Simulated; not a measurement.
Run report: In2H6O2, single-point calculation

- system: In2H6O2
- method: RKS B3LYP5/def2-SVPD

The geometry comes from this level: PBE0-D4/def2-TZVP.

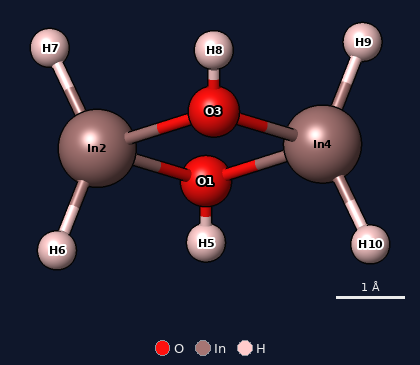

*The structure as given in the input (ball-and-stick view, seen at a tilt; atoms are numbered from 1 in the order of the input). Sticks mark near contacts.*

Bond lengths as drawn: H–In 1.71 Å, H–O 0.96 Å and In–O 2.16 Å.

Input file:
```yaml
crystal:
  periodic: [false, false, false]
  atoms:
    - {symbol: O, position_ang: [-0.710376, 0.825881, -0.843139]}
    - {symbol: In, position_ang: [1.091686, -0.311275, -1.224916]}
    - {symbol: O, position_ang: [0.711665, -0.823909, 0.843745]}
    - {symbol: In, position_ang: [-1.092549, 0.310342, 1.224368]}
    - {symbol: H, position_ang: [-0.631013, 1.767238, -1.011160]}
    - {symbol: H, position_ang: [2.347349, 0.850431, -1.290049]}
    - {symbol: H, position_ang: [0.685822, -1.715851, -2.115322]}
    - {symbol: H, position_ang: [0.634948, -1.765049, 1.014162]}
    - {symbol: H, position_ang: [-2.347084, -0.852742, 1.285769]}
    - {symbol: H, position_ang: [-0.690457, 1.714923, 2.116532]}
basis:
  gaussian: {orbitals: def2-SVPD, nuclear_model: gaussian}
hamiltonian: {xc: {name: B3LYP5}}
smearing: {width: 0.1}
```

Hardware: 4 threads of Intel Xeon @ 2.50GHz, 180 GiB of memory available, shared host.

Run as:
```bash
dft run in.yaml --threads 4 --pin off --events-out ev --progress --plain --max-ram 10444MiB
```

What the program printed:
```
Error: YAML parse error: error: line 17 column 1: unknown field `smearing`, expected one of crystal, accuracy, basis, kpoints, hamiltonian, magnetization, projection, total_charge, correlation, batch, efield, external_charges, scf, relax, neb, saddle, md, ramp, phonons, dielectric, real_time, elastic, magnetic_configurations, gw, evaluate, workflow, output, checkpoint, execution
  --> <input>:17:1
   |
15 |   gaussian: {orbitals: def2-SVPD, nuclear_model: gaussian}
16 | hamiltonian: {xc: {name: B3LYP5}}
17 | smearing: {width: 0.1}
   | ^ unknown field `smearing`, expected one of crystal, accuracy, basis, kpoints, hamiltonian, magnetization, projection, total_charge, correlation, batch, efield, external_charges, scf, relax, neb, saddle, md, ramp, phonons, dielectric, real_time, elastic, magnetic_configurations, gw, evaluate, workflow, output, checkpoint, execution
```

What the run reported:

| quantity | value |
| --- | --- |
| outcome | refused by the program |

Diagnosis:

The input was spoiled on purpose: key. The program refused the input: “YAML parse error: error: line 17 column 1: unknown field `smearing`, expected one of crystal, accuracy, basis, kpoints, hamiltonian, magnetization, projection, total_charge, correlation, batch, efield, external_charges, scf, relax, neb, saddle, md, ramp, phonons, dielectric, real_time, elastic, …”

Run time: the run behind this (10 atoms in its input) lasted 0.12 s of wall time on 4 threads of Intel Xeon at 2.5 GHz. The machine was shared with other jobs. The program was a development build.
